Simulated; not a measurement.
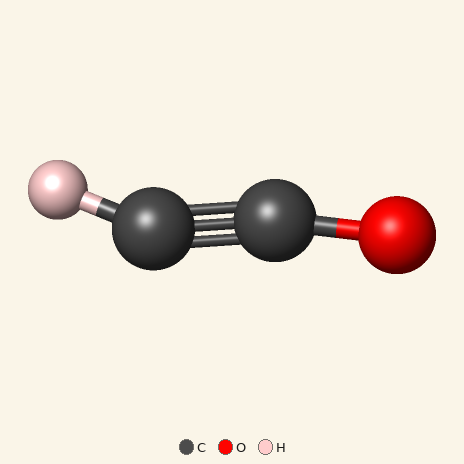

The structure as it stands in the input.

Input file:

```yaml
crystal:
  periodic: [false, false, false]
  atoms:
    - {symbol: C, position_ang: [-0.541360, 0.379200, -0.180350]}
    - {symbol: C, position_ang: [0.359030, -0.346730, 0.218580]}
    - {symbol: O, position_ang: [1.090910, -1.159740, 0.797050]}
    - {symbol: H, position_ang: [-0.908580, 1.127280, -0.835280]}
basis:
  gaussian: {orbitals: def2-SVP}
total_charge: -1
hamiltonian: {xc: pbe0, dispersion: d4}
md: {n_steps: 60, timestep: 1.0, temperature: 700, ensemble: nve, seed: 850, initial_velocities: maxwell_boltzmann}
```

It was started with:

```sh
dft run in.yaml --threads 2 --pin off --events-out ev --progress --plain --max-ram 3481MiB
```

What the program printed (its end):

```
mean field -4127.92133779 eV, -151.6983111581 hartree, gradient 3.3e-5 eV, S^2 0.000000; 0 other end points of the search recorded, 0 dependent functions left out
the calculation of the forces begins
reference -4127.92135049 eV, -151.6983116249 hartree; 11, 11 occupied and 36, 36 virtual orbitals, 521 factors
md step    59: t =    59.00 fs  T =   891.4 K  F+E_penalty+E_count = -4127.96627709 eV  E_kin = 0.230435 eV  conserved = -4127.73584187 eV  (24 SCF iters, 3 dispersion substeps)
these checks for a lower state are left out or cut short: starts, cluster_reference, orbital_swaps, neighbouring_geometries, increment
521 factors; integrals over basis functions are off by at most 2.8e-4 eV
mean field -4127.91583008 eV, -151.6981087535 hartree, gradient 3.1e-5 eV, S^2 0.000000; 0 other end points of the search recorded, 0 dependent functions left out
the calculation of the forces begins
reference -4127.91584268 eV, -151.6981092165 hartree; 11, 11 occupied and 36, 36 virtual orbitals, 521 factors
521 factors; integrals over basis functions are off by at most 2.8e-4 eV
mean field -4127.91583008 eV, -151.6981087535 hartree, gradient 3.1e-5 eV, S^2 0.000000; 1 other end points of the search recorded, 0 dependent functions left out
the calculation of the forces begins
reference -4127.91584268 eV, -151.6981092165 hartree; 11, 11 occupied and 36, 36 virtual orbitals, 521 factors
md step    60: t =    60.00 fs  T =   860.3 K  F+E_penalty+E_count = -4127.96073829 eV  E_kin = 0.222407 eV  conserved = -4127.73833152 eV  (23 SCF iters, 3 dispersion substeps)
Total energy: -4127.96075089 eV, -151.6997595630 hartree
Atom 0 at    -0.536619     0.415212    -0.197165 Å, force     0.656728    -0.319686     0.469420 eV/Å
Atom 1 at     0.353726    -0.349982     0.237975 Å, force     0.395664    -1.538926     1.057628 eV/Å
Atom 2 at     1.103147    -1.175122     0.798270 Å, force    -0.647936     1.322652    -0.905060 eV/Å
Atom 3 at    -1.096087     0.981068    -0.885391 Å, force    -0.404455     0.535960    -0.621987 eV/Å
Dipole moment:     0.046783     0.007408    -0.130878 e Å
```

Self-consistency was reached.

Run time: the calculation behind this (4 atoms in its input) took 2 min on 2 threads of AMD EPYC. The host was shared, and the program was a development build.
